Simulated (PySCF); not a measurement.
**Single-point calculation of C$_{2}$H$_{6}$Si**

The run: single-point calculation of C$_{2}$H$_{6}$Si. Method and program: CCSD(T)/DZVP, RHF (PySCF 2.14.0).

The geometry was optimised with N12/6-311+G**.

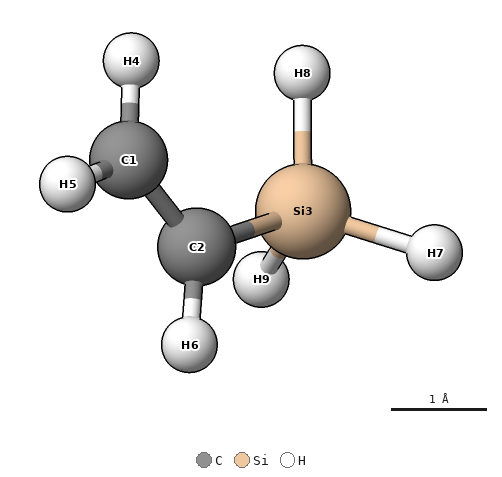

*The input geometry (ball-and-stick view, seen at a tilt; atoms are numbered from 1 in the order of the input).*

Bond lengths as drawn: C–C 1.33 Å, C–H 1.08 Å, C–Si 1.85 Å and H–Si 1.48 Å.

### Input (calc.py)
```python
from pyscf import gto, scf, cc

molecule = gto.Mole()
molecule.atom = '''
C       -0.734690       0.842806      -1.064310
C       -0.062896       0.702336       0.076679
Si       0.562454      -0.918505       0.720934
H       -0.962866       0.000903      -1.700089
H       -1.084620       1.804422      -1.408701
H        0.130357       1.591496       0.663631
H        2.027916      -0.873866       0.915433
H        0.229999      -1.988871      -0.241334
H       -0.047997      -1.234189       2.030714
'''
molecule.max_memory = 1860
molecule.verbose = 3
molecule.basis = 'dzvp'
molecule.build()

mf = scf.RHF(molecule)
mf.kernel()

mycc = cc.CCSD(mf, frozen=7)
mycc.kernel()
e_t = mycc.ccsd_t()
energy = mycc.e_tot + e_t
print(f'total energy: {energy:.8f} hartree')
```

Command:
```bash
OMP_NUM_THREADS=1 python calc.py
```

### What the program printed
```
converged SCF energy = -368.067865497476
E(CCSD) = -368.4357188655435  E_corr = -0.3678533680675301
CCSD(T) correction = -0.0113413898184213
total energy: -368.44706026 hartree
```

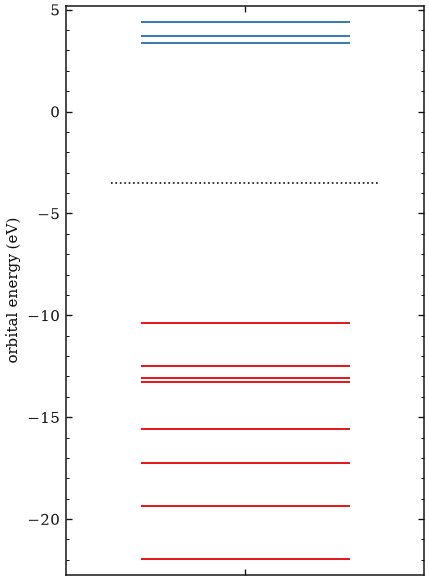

*Orbital energies near the frontier (SCF reference); the dotted line parts filled from empty levels, and levels within 0.02 eV of each other stand side by side.*

Highest filled −10.39 eV, lowest empty 3.37 eV, 13.76 eV apart.

### Summary

```csv
quantity,value
outcome,converged
total energy,−368.447060 hartree
SCF energy,−368.067865 hartree
correlation energy,−0.379195 hartree
(T) correction,−0.011341 hartree
basis functions,58
T1 diagnostic,0.012
HOMO of the SCF reference,−10.39 eV
LUMO of the SCF reference,3.37 eV
hardware,"1 thread of Intel Xeon @ 2.50GHz (Skylake/Cascade Lake), 189 GiB of memory available, shared host"
wall time,6 s
peak memory,0.17 GiB
```
